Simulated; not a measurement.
## SiN3H10F: molecular dynamics (part 1 of 5)

- system: SiN3H10F
- method: RKS PBE0/6-31G

It belongs to a series of runs on one base structure; here: dynamics from the highest image of the converged band.

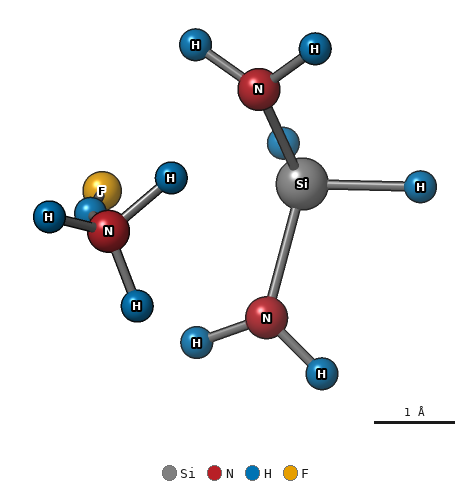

*The input geometry (ball-and-stick view, seen at a tilt).*

## The input
```yaml
crystal:
  periodic: [false, false, false]
  atoms:
    - { symbol: Si, position_ang: [-1.013243, -1.0556, -0.160965] }
    - { symbol: "N", position_ang: [-0.407353, -0.508986, 1.44609] }
    - { symbol: H, position_ang: [-0.635344, -2.482624, -0.416239] }
    - { symbol: H, position_ang: [-2.514736, -0.971881, 0.042008] }
    - { symbol: "N", position_ang: [-0.772282, 0.023972, -1.53728] }
    - { symbol: H, position_ang: [1.540234, 0.267819, -0.179594] }
    - { symbol: F, position_ang: [1.491365, -0.827765, -0.459819] }
    - { symbol: H, position_ang: [0.50077, 1.088877, 0.932881] }
    - { symbol: "N", position_ang: [1.214492, 1.45493, 0.266354] }
    - { symbol: H, position_ang: [-1.08412, -0.397955, 2.189289] }
    - { symbol: H, position_ang: [0.465839, -0.922381, 1.75099] }
    - { symbol: H, position_ang: [-1.555339, 0.425704, -2.026982] }
    - { symbol: H, position_ang: [0.090156, -0.05227, -2.054132] }
    - { symbol: H, position_ang: [1.93623, 2.019433, 0.699466] }
    - { symbol: H, position_ang: [0.743231, 1.938628, -0.492171] }
basis:
  gaussian: { orbitals: "6-31G" }
hamiltonian:
  xc: pbe0
md:
  timestep: 0.5
  n_steps: 116
  ensemble: nve
  temperature: 300.0
  initial_velocities: maxwell_boltzmann
  seed: 8297
```

Command:
```bash
dft run input.yaml --threads 1 --pin off --max-ram 2048MiB --backend cpu --events-out ev --progress --plain --runs-dir out
```

## Log
```
Engine: dft, aarch64-unknown-linux-gnu
Functional definition: PBE0
  parameter a = 0.25
  parameter kappa = 0.804
  parameter beta = 0.06672455060314922
  exchange = (1 - a)*pbe_x(kappa = kappa, mu = beta*pi^2/3) + a*exact_x
  correlation = pbe_c(beta = beta)
1012 factors; integrals over basis functions are off by at most 1.7e-4 eV
mean field evaluation 1: about -15203.0279 eV, gradient 7.9e1 eV
mean field evaluation 2: about -15193.7185 eV, gradient 1.0e2 eV
mean field evaluation 4: about -15214.6664 eV, gradient 3.9e0 eV
mean field evaluation 8: about -15214.6862 eV, gradient 1.3e-1 eV
mean field -15214.68625941 eV, -559.1294071486 hartree, gradient 4.6e-5 eV, S^2 0.000000; 0 other end points of the search recorded, 0 dependent functions left out
the calculation of the forces begins
reference -15214.68628583 eV, -559.1294081194 hartree; 27, 27 occupied and 42, 42 virtual orbitals, 1012 factors
md step     0: t =     0.00 fs  T =   300.0 K  F+E_penalty+E_count = -15214.68625941 eV  E_kin = 0.504114 eV  conserved = -15214.18214542 eV  (24 SCF iters)
these checks for a lower state are left out or cut short: starts, cluster_reference, orbital_swaps, neighbouring_geometries, increment
1012 factors; integrals over basis functions are off by at most 1.8e-4 eV
mean field evaluation 16: about -15214.6663 eV, gradient 1.5e0 eV
mean field -15214.66445450 eV, -559.1286058330 hartree, gradient 5.0e-5 eV, S^2 0.000000; 0 other end points of the search recorded, 0 dependent functions left out
the calculation of the forces begins
reference -15214.66448088 eV, -559.1286068022 hartree; 27, 27 occupied and 42, 42 virtual orbitals, 1012 factors
md step     1: t =     0.50 fs  T =   287.2 K  F+E_penalty+E_count = -15214.66445450 eV  E_kin = 0.482613 eV  conserved = -15214.18184128 eV  (24 SCF iters)
[... from here on the SCF iterations and repeated set-up lines of each step are left out, up to the last step ...]
md step     2: t =     1.00 fs  T =   253.7 K  F+E_penalty+E_count = -15214.60663011 eV  E_kin = 0.426291 eV  conserved = -15214.18033899 eV  (24 SCF iters)
md step     3: t =     1.50 fs  T =   213.5 K  F+E_penalty+E_count = -15214.53702044 eV  E_kin = 0.358714 eV  conserved = -15214.17830666 eV  (24 SCF iters)
md step     4: t =     2.00 fs  T =   184.5 K  F+E_penalty+E_count = -15214.48710924 eV  E_kin = 0.310097 eV  conserved = -15214.17701175 eV  (24 SCF iters)
md step     5: t =     2.50 fs  T =   178.1 K  F+E_penalty+E_count = -15214.47668815 eV  E_kin = 0.299358 eV  conserved = -15214.17732976 eV  (24 SCF iters)
md step     6: t =     3.00 fs  T =   191.8 K  F+E_penalty+E_count = -15214.50111907 eV  E_kin = 0.322225 eV  conserved = -15214.17889436 eV  (24 SCF iters)
md step     7: t =     3.50 fs  T =   211.8 K  F+E_penalty+E_count = -15214.53651041 eV  E_kin = 0.355982 eV  conserved = -15214.18052840 eV  (24 SCF iters)
md step     8: t =     4.00 fs  T =   223.5 K  F+E_penalty+E_count = -15214.55696360 eV  E_kin = 0.375626 eV  conserved = -15214.18133757 eV  (24 SCF iters)
md step     9: t =     4.50 fs  T =   218.6 K  F+E_penalty+E_count = -15214.54849891 eV  E_kin = 0.367329 eV  conserved = -15214.18116957 eV  (24 SCF iters)
md step    10: t =     5.00 fs  T =   197.6 K  F+E_penalty+E_count = -15214.51230287 eV  E_kin = 0.331964 eV  conserved = -15214.18033891 eV  (24 SCF iters)
md step    11: t =     5.50 fs  T =   167.4 K  F+E_penalty+E_count = -15214.46048380 eV  E_kin = 0.281229 eV  conserved = -15214.17925460 eV  (24 SCF iters)
md step    12: t =     6.00 fs  T =   137.7 K  F+E_penalty+E_count = -15214.40973539 eV  E_kin = 0.231468 eV  conserved = -15214.17826766 eV  (24 SCF iters)
md step    13: t =     6.50 fs  T =   117.8 K  F+E_penalty+E_count = -15214.37555619 eV  E_kin = 0.197898 eV  conserved = -15214.17765779 eV  (24 SCF iters)
md step    14: t =     7.00 fs  T =   113.0 K  F+E_penalty+E_count = -15214.36758147 eV  E_kin = 0.189963 eV  conserved = -15214.17761897 eV  (24 SCF iters)
md step    15: t =     7.50 fs  T =   123.9 K  F+E_penalty+E_count = -15214.38643250 eV  E_kin = 0.208227 eV  conserved = -15214.17820519 eV  (24 SCF iters)
md step    16: t =     8.00 fs  T =   145.0 K  F+E_penalty+E_count = -15214.42292377 eV  E_kin = 0.243638 eV  conserved = -15214.17928585 eV  (24 SCF iters)
md step    17: t =     8.50 fs  T =   166.5 K  F+E_penalty+E_count = -15214.46029510 eV  E_kin = 0.279756 eV  conserved = -15214.18053918 eV  (24 SCF iters)
md step    18: t =     9.00 fs  T =   177.4 K  F+E_penalty+E_count = -15214.47951895 eV  E_kin = 0.298038 eV  conserved = -15214.18148047 eV  (24 SCF iters)
md step    19: t =     9.50 fs  T =   169.9 K  F+E_penalty+E_count = -15214.46704935 eV  E_kin = 0.285480 eV  conserved = -15214.18156971 eV  (25 SCF iters)
md step    20: t =    10.00 fs  T =   144.3 K  F+E_penalty+E_count = -15214.42298329 eV  E_kin = 0.242474 eV  conserved = -15214.18050896 eV  (24 SCF iters)
md step    21: t =    10.50 fs  T =   110.8 K  F+E_penalty+E_count = -15214.36490669 eV  E_kin = 0.186230 eV  conserved = -15214.17867651 eV  (24 SCF iters)
md step    22: t =    11.00 fs  T =    85.8 K  F+E_penalty+E_count = -15214.32136193 eV  E_kin = 0.144158 eV  conserved = -15214.17720358 eV  (24 SCF iters)
md step    23: t =    11.50 fs  T =    81.9 K  F+E_penalty+E_count = -15214.31473008 eV  E_kin = 0.137553 eV  conserved = -15214.17717672 eV  (25 SCF iters)
md step    24: t =    12.00 fs  T =    99.3 K  F+E_penalty+E_count = -15214.34542908 eV  E_kin = 0.166857 eV  conserved = -15214.17857222 eV  (25 SCF iters)
md step    25: t =    12.50 fs  T =   126.1 K  F+E_penalty+E_count = -15214.39221476 eV  E_kin = 0.211916 eV  conserved = -15214.18029895 eV  (24 SCF iters)
md step    26: t =    13.00 fs  T =   146.8 K  F+E_penalty+E_count = -15214.42800097 eV  E_kin = 0.246711 eV  conserved = -15214.18129030 eV  (24 SCF iters)
md step    27: t =    13.50 fs  T =   151.7 K  F+E_penalty+E_count = -15214.43606482 eV  E_kin = 0.254833 eV  conserved = -15214.18123145 eV  (24 SCF iters)
md step    28: t =    14.00 fs  T =   140.0 K  F+E_penalty+E_count = -15214.41569778 eV  E_kin = 0.235287 eV  conserved = -15214.18041127 eV  (24 SCF iters)
md step    29: t =    14.50 fs  T =   118.6 K  F+E_penalty+E_count = -15214.37850717 eV  E_kin = 0.199211 eV  conserved = -15214.17929624 eV  (24 SCF iters)
md step    30: t =    15.00 fs  T =    97.0 K  F+E_penalty+E_count = -15214.34134529 eV  E_kin = 0.163050 eV  conserved = -15214.17829528 eV  (24 SCF iters)
md step    31: t =    15.50 fs  T =    84.5 K  F+E_penalty+E_count = -15214.31970980 eV  E_kin = 0.142008 eV  conserved = -15214.17770204 eV  (24 SCF iters)
md step    32: t =    16.00 fs  T =    86.4 K  F+E_penalty+E_count = -15214.32289277 eV  E_kin = 0.145221 eV  conserved = -15214.17767131 eV  (24 SCF iters)
md step    33: t =    16.50 fs  T =   103.1 K  F+E_penalty+E_count = -15214.35141297 eV  E_kin = 0.173219 eV  conserved = -15214.17819355 eV  (24 SCF iters)
md step    34: t =    17.00 fs  T =   129.7 K  F+E_penalty+E_count = -15214.39713169 eV  E_kin = 0.218027 eV  conserved = -15214.17910473 eV  (24 SCF iters)
md step    35: t =    17.50 fs  T =   158.2 K  F+E_penalty+E_count = -15214.44589188 eV  E_kin = 0.265756 eV  conserved = -15214.18013623 eV  (24 SCF iters)
md step    36: t =    18.00 fs  T =   179.1 K  F+E_penalty+E_count = -15214.48191236 eV  E_kin = 0.300951 eV  conserved = -15214.18096179 eV  (24 SCF iters)
md step    37: t =    18.50 fs  T =   185.6 K  F+E_penalty+E_count = -15214.49312026 eV  E_kin = 0.311889 eV  conserved = -15214.18123172 eV  (24 SCF iters)
md step    38: t =    19.00 fs  T =   176.1 K  F+E_penalty+E_count = -15214.47663871 eV  E_kin = 0.295966 eV  conserved = -15214.18067231 eV  (24 SCF iters)
md step    39: t =    19.50 fs  T =   156.7 K  F+E_penalty+E_count = -15214.44263324 eV  E_kin = 0.263303 eV  conserved = -15214.17933067 eV  (24 SCF iters)
md step    40: t =    20.00 fs  T =   139.8 K  F+E_penalty+E_count = -15214.41280961 eV  E_kin = 0.234970 eV  conserved = -15214.17783946 eV  (25 SCF iters)
md step    41: t =    20.50 fs  T =   138.7 K  F+E_penalty+E_count = -15214.41022742 eV  E_kin = 0.232994 eV  conserved = -15214.17723313 eV  (24 SCF iters)
md step    42: t =    21.00 fs  T =   158.2 K  F+E_penalty+E_count = -15214.44392889 eV  E_kin = 0.265843 eV  conserved = -15214.17808637 eV  (24 SCF iters)
md step    43: t =    21.50 fs  T =   191.0 K  F+E_penalty+E_count = -15214.50081276 eV  E_kin = 0.320972 eV  conserved = -15214.17984059 eV  (24 SCF iters)
md step    44: t =    22.00 fs  T =   221.7 K  F+E_penalty+E_count = -15214.55384274 eV  E_kin = 0.372530 eV  conserved = -15214.18131243 eV  (24 SCF iters)
md step    45: t =    22.50 fs  T =   236.7 K  F+E_penalty+E_count = -15214.57949744 eV  E_kin = 0.397753 eV  conserved = -15214.18174400 eV  (24 SCF iters)
md step    46: t =    23.00 fs  T =   231.2 K  F+E_penalty+E_count = -15214.56964495 eV  E_kin = 0.388483 eV  conserved = -15214.18116190 eV  (24 SCF iters)
md step    47: t =    23.50 fs  T =   209.4 K  F+E_penalty+E_count = -15214.53196350 eV  E_kin = 0.351931 eV  conserved = -15214.18003270 eV  (24 SCF iters)
md step    48: t =    24.00 fs  T =   181.1 K  F+E_penalty+E_count = -15214.48322942 eV  E_kin = 0.304364 eV  conserved = -15214.17886585 eV  (24 SCF iters)
md step    49: t =    24.50 fs  T =   156.7 K  F+E_penalty+E_count = -15214.44136811 eV  E_kin = 0.263330 eV  conserved = -15214.17803821 eV  (24 SCF iters)
md step    50: t =    25.00 fs  T =   143.8 K  F+E_penalty+E_count = -15214.41932958 eV  E_kin = 0.241583 eV  conserved = -15214.17774633 eV  (24 SCF iters)
md step    51: t =    25.50 fs  T =   145.1 K  F+E_penalty+E_count = -15214.42177771 eV  E_kin = 0.243770 eV  conserved = -15214.17800812 eV  (24 SCF iters)
md step    52: t =    26.00 fs  T =   158.3 K  F+E_penalty+E_count = -15214.44468949 eV  E_kin = 0.265995 eV  conserved = -15214.17869478 eV  (24 SCF iters)
md step    53: t =    26.50 fs  T =   177.2 K  F+E_penalty+E_count = -15214.47736860 eV  E_kin = 0.297778 eV  conserved = -15214.17959039 eV  (24 SCF iters)
md step    54: t =    27.00 fs  T =   193.7 K  F+E_penalty+E_count = -15214.50597595 eV  E_kin = 0.325541 eV  conserved = -15214.18043495 eV  (24 SCF iters)
md step    55: t =    27.50 fs  T =   200.5 K  F+E_penalty+E_count = -15214.51782030 eV  E_kin = 0.336874 eV  conserved = -15214.18094627 eV  (24 SCF iters)
md step    56: t =    28.00 fs  T =   193.4 K  F+E_penalty+E_count = -15214.50592181 eV  E_kin = 0.325066 eV  conserved = -15214.18085536 eV  (24 SCF iters)
md step    57: t =    28.50 fs  T =   174.4 K  F+E_penalty+E_count = -15214.47306614 eV  E_kin = 0.293032 eV  conserved = -15214.18003388 eV  (24 SCF iters)
md step    58: t =    29.00 fs  T =   151.5 K  F+E_penalty+E_count = -15214.43324760 eV  E_kin = 0.254513 eV  conserved = -15214.17873499 eV  (24 SCF iters)
md step    59: t =    29.50 fs  T =   136.5 K  F+E_penalty+E_count = -15214.40707744 eV  E_kin = 0.229359 eV  conserved = -15214.17771858 eV  (25 SCF iters)
md step    60: t =    30.00 fs  T =   138.2 K  F+E_penalty+E_count = -15214.41005010 eV  E_kin = 0.232244 eV  conserved = -15214.17780602 eV  (25 SCF iters)
md step    61: t =    30.50 fs  T =   155.7 K  F+E_penalty+E_count = -15214.44067128 eV  E_kin = 0.261644 eV  conserved = -15214.17902749 eV  (25 SCF iters)
md step    62: t =    31.00 fs  T =   178.4 K  F+E_penalty+E_count = -15214.48023258 eV  E_kin = 0.299747 eV  conserved = -15214.18048545 eV  (24 SCF iters)
md step    63: t =    31.50 fs  T =   193.2 K  F+E_penalty+E_count = -15214.50589655 eV  E_kin = 0.324661 eV  conserved = -15214.18123563 eV  (24 SCF iters)
md step    64: t =    32.00 fs  T =   192.7 K  F+E_penalty+E_count = -15214.50489656 eV  E_kin = 0.323878 eV  conserved = -15214.18101837 eV  (24 SCF iters)
md step    65: t =    32.50 fs  T =   177.9 K  F+E_penalty+E_count = -15214.47914887 eV  E_kin = 0.298986 eV  conserved = -15214.18016319 eV  (24 SCF iters)
md step    66: t =    33.00 fs  T =   155.7 K  F+E_penalty+E_count = -15214.44085339 eV  E_kin = 0.261695 eV  conserved = -15214.17915822 eV  (24 SCF iters)
md step    67: t =    33.50 fs  T =   134.9 K  F+E_penalty+E_count = -15214.40510584 eV  E_kin = 0.226720 eV  conserved = -15214.17838582 eV  (24 SCF iters)
md step    68: t =    34.00 fs  T =   122.4 K  F+E_penalty+E_count = -15214.38378283 eV  E_kin = 0.205734 eV  conserved = -15214.17804856 eV  (24 SCF iters)
md step    69: t =    34.50 fs  T =   121.4 K  F+E_penalty+E_count = -15214.38216496 eV  E_kin = 0.203991 eV  conserved = -15214.17817381 eV  (24 SCF iters)
md step    70: t =    35.00 fs  T =   130.7 K  F+E_penalty+E_count = -15214.39835078 eV  E_kin = 0.219691 eV  conserved = -15214.17865943 eV  (24 SCF iters)
md step    71: t =    35.50 fs  T =   146.1 K  F+E_penalty+E_count = -15214.42481906 eV  E_kin = 0.245487 eV  conserved = -15214.17933220 eV  (24 SCF iters)
md step    72: t =    36.00 fs  T =   161.4 K  F+E_penalty+E_count = -15214.45121100 eV  E_kin = 0.271215 eV  conserved = -15214.17999636 eV  (24 SCF iters)
md step    73: t =    36.50 fs  T =   170.8 K  F+E_penalty+E_count = -15214.46754230 eV  E_kin = 0.287086 eV  conserved = -15214.18045642 eV  (24 SCF iters)
md step    74: t =    37.00 fs  T =   170.7 K  F+E_penalty+E_count = -15214.46737226 eV  E_kin = 0.286833 eV  conserved = -15214.18053924 eV  (24 SCF iters)
md step    75: t =    37.50 fs  T =   160.9 K  F+E_penalty+E_count = -15214.45047088 eV  E_kin = 0.270327 eV  conserved = -15214.18014429 eV  (24 SCF iters)
md step    76: t =    38.00 fs  T =   145.7 K  F+E_penalty+E_count = -15214.42410037 eV  E_kin = 0.244748 eV  conserved = -15214.17935269 eV  (24 SCF iters)
md step    77: t =    38.50 fs  T =   132.5 K  F+E_penalty+E_count = -15214.40127760 eV  E_kin = 0.222730 eV  conserved = -15214.17854726 eV  (24 SCF iters)
md step    78: t =    39.00 fs  T =   128.7 K  F+E_penalty+E_count = -15214.39459956 eV  E_kin = 0.216303 eV  conserved = -15214.17829617 eV  (24 SCF iters)
md step    79: t =    39.50 fs  T =   136.3 K  F+E_penalty+E_count = -15214.40785525 eV  E_kin = 0.229004 eV  conserved = -15214.17885093 eV  (24 SCF iters)
md step    80: t =    40.00 fs  T =   150.5 K  F+E_penalty+E_count = -15214.43260655 eV  E_kin = 0.252815 eV  conserved = -15214.17979115 eV  (24 SCF iters)
md step    81: t =    40.50 fs  T =   163.0 K  F+E_penalty+E_count = -15214.45436676 eV  E_kin = 0.273952 eV  conserved = -15214.18041485 eV  (24 SCF iters)
md step    82: t =    41.00 fs  T =   168.1 K  F+E_penalty+E_count = -15214.46290100 eV  E_kin = 0.282505 eV  conserved = -15214.18039625 eV  (26 SCF iters)
md step    83: t =    41.50 fs  T =   165.1 K  F+E_penalty+E_count = -15214.45742394 eV  E_kin = 0.277510 eV  conserved = -15214.17991393 eV  (24 SCF iters)
md step    84: t =    42.00 fs  T =   157.7 K  F+E_penalty+E_count = -15214.44440589 eV  E_kin = 0.265073 eV  conserved = -15214.17933322 eV  (24 SCF iters)
md step    85: t =    42.50 fs  T =   150.7 K  F+E_penalty+E_count = -15214.43222756 eV  E_kin = 0.253302 eV  conserved = -15214.17892535 eV  (24 SCF iters)
md step    86: t =    43.00 fs  T =   147.7 K  F+E_penalty+E_count = -15214.42692342 eV  E_kin = 0.248132 eV  conserved = -15214.17879122 eV  (24 SCF iters)
md step    87: t =    43.50 fs  T =   149.7 K  F+E_penalty+E_count = -15214.43043670 eV  E_kin = 0.251535 eV  conserved = -15214.17890126 eV  (24 SCF iters)
md step    88: t =    44.00 fs  T =   155.8 K  F+E_penalty+E_count = -15214.44095298 eV  E_kin = 0.261792 eV  conserved = -15214.17916085 eV  (24 SCF iters)
md step    89: t =    44.50 fs  T =   163.6 K  F+E_penalty+E_count = -15214.45434504 eV  E_kin = 0.274881 eV  conserved = -15214.17946399 eV  (24 SCF iters)
md step    90: t =    45.00 fs  T =   170.3 K  F+E_penalty+E_count = -15214.46588834 eV  E_kin = 0.286169 eV  conserved = -15214.17971942 eV  (24 SCF iters)
md step    91: t =    45.50 fs  T =   173.7 K  F+E_penalty+E_count = -15214.47176940 eV  E_kin = 0.291906 eV  conserved = -15214.17986336 eV  (24 SCF iters)
md step    92: t =    46.00 fs  T =   172.7 K  F+E_penalty+E_count = -15214.47013360 eV  E_kin = 0.290265 eV  conserved = -15214.17986838 eV  (24 SCF iters)
md step    93: t =    46.50 fs  T =   167.7 K  F+E_penalty+E_count = -15214.46153171 eV  E_kin = 0.281799 eV  conserved = -15214.17973294 eV  (24 SCF iters)
md step    94: t =    47.00 fs  T =   160.3 K  F+E_penalty+E_count = -15214.44890714 eV  E_kin = 0.269448 eV  conserved = -15214.17945907 eV  (24 SCF iters)
md step    95: t =    47.50 fs  T =   153.7 K  F+E_penalty+E_count = -15214.43732446 eV  E_kin = 0.258218 eV  conserved = -15214.17910694 eV  (24 SCF iters)
md step    96: t =    48.00 fs  T =   151.0 K  F+E_penalty+E_count = -15214.43266706 eV  E_kin = 0.253772 eV  conserved = -15214.17889553 eV  (24 SCF iters)
md step    97: t =    48.50 fs  T =   154.2 K  F+E_penalty+E_count = -15214.43818886 eV  E_kin = 0.259099 eV  conserved = -15214.17908951 eV  (24 SCF iters)
md step    98: t =    49.00 fs  T =   161.4 K  F+E_penalty+E_count = -15214.45085458 eV  E_kin = 0.271218 eV  conserved = -15214.17963652 eV  (24 SCF iters)
md step    99: t =    49.50 fs  T =   168.0 K  F+E_penalty+E_count = -15214.46234937 eV  E_kin = 0.282252 eV  conserved = -15214.18009727 eV  (24 SCF iters)
md step   100: t =    50.00 fs  T =   169.8 K  F+E_penalty+E_count = -15214.46544996 eV  E_kin = 0.285355 eV  conserved = -15214.18009503 eV  (24 SCF iters)
md step   101: t =    50.50 fs  T =   166.6 K  F+E_penalty+E_count = -15214.45955157 eV  E_kin = 0.279869 eV  conserved = -15214.17968259 eV  (24 SCF iters)
md step   102: t =    51.00 fs  T =   161.2 K  F+E_penalty+E_count = -15214.45015490 eV  E_kin = 0.270951 eV  conserved = -15214.17920362 eV  (24 SCF iters)
md step   103: t =    51.50 fs  T =   157.7 K  F+E_penalty+E_count = -15214.44398735 eV  E_kin = 0.265038 eV  conserved = -15214.17894972 eV  (24 SCF iters)
md step   104: t =    52.00 fs  T =   158.1 K  F+E_penalty+E_count = -15214.44460290 eV  E_kin = 0.265606 eV  conserved = -15214.17899724 eV  (25 SCF iters)
md step   105: t =    52.50 fs  T =   161.8 K  F+E_penalty+E_count = -15214.45106489 eV  E_kin = 0.271812 eV  conserved = -15214.17925240 eV  (24 SCF iters)
md step   106: t =    53.00 fs  T =   166.5 K  F+E_penalty+E_count = -15214.45926672 eV  E_kin = 0.279706 eV  conserved = -15214.17956040 eV  (24 SCF iters)
md step   107: t =    53.50 fs  T =   169.3 K  F+E_penalty+E_count = -15214.46431264 eV  E_kin = 0.284530 eV  conserved = -15214.17978307 eV  (24 SCF iters)
md step   108: t =    54.00 fs  T =   168.3 K  F+E_penalty+E_count = -15214.46272409 eV  E_kin = 0.282889 eV  conserved = -15214.17983470 eV  (24 SCF iters)
md step   109: t =    54.50 fs  T =   163.1 K  F+E_penalty+E_count = -15214.45382645 eV  E_kin = 0.274123 eV  conserved = -15214.17970358 eV  (24 SCF iters)
md step   110: t =    55.00 fs  T =   155.0 K  F+E_penalty+E_count = -15214.43991746 eV  E_kin = 0.260449 eV  conserved = -15214.17946822 eV  (24 SCF iters)
md step   111: t =    55.50 fs  T =   146.3 K  F+E_penalty+E_count = -15214.42503951 eV  E_kin = 0.245782 eV  conserved = -15214.17925719 eV  (24 SCF iters)
md step   112: t =    56.00 fs  T =   139.2 K  F+E_penalty+E_count = -15214.41301534 eV  E_kin = 0.233869 eV  conserved = -15214.17914648 eV  (24 SCF iters)
md step   113: t =    56.50 fs  T =   135.1 K  F+E_penalty+E_count = -15214.40619058 eV  E_kin = 0.227068 eV  conserved = -15214.17912294 eV  (24 SCF iters)
md step   114: t =    57.00 fs  T =   134.6 K  F+E_penalty+E_count = -15214.40536743 eV  E_kin = 0.226175 eV  conserved = -15214.17919272 eV  (24 SCF iters)
md step   115: t =    57.50 fs  T =   136.9 K  F+E_penalty+E_count = -15214.40955604 eV  E_kin = 0.230122 eV  conserved = -15214.17943393 eV  (24 SCF iters)
these checks for a lower state are left out or cut short: starts, cluster_reference, orbital_swaps, neighbouring_geometries, increment
1012 factors; integrals over basis functions are off by at most 1.7e-4 eV
mean field -15214.41505534 eV, -559.1194405829 hartree, gradient 6.4e-5 eV, S^2 0.000000; 0 other end points of the search recorded, 0 dependent functions left out
the calculation of the forces begins
reference -15214.41508190 eV, -559.1194415591 hartree; 27, 27 occupied and 42, 42 virtual orbitals, 1012 factors
1012 factors; integrals over basis functions are off by at most 1.7e-4 eV
mean field -15214.41505534 eV, -559.1194405829 hartree, gradient 6.4e-5 eV, S^2 0.000000; 1 other end points of the search recorded, 0 dependent functions left out
the calculation of the forces begins
reference -15214.41508190 eV, -559.1194415591 hartree; 27, 27 occupied and 42, 42 virtual orbitals, 1012 factors
md step   116: t =    58.00 fs  T =   140.0 K  F+E_penalty+E_count = -15214.41505534 eV  E_kin = 0.235249 eV  conserved = -15214.17980624 eV  (25 SCF iters)
```

Time and hardware: the PBE0/6-31G dynamics run behind this (15 atoms in its input) took 7.3 min of wall time on one thread of Arm Neoverse V2. The host was shared with other jobs. The program was a development build.
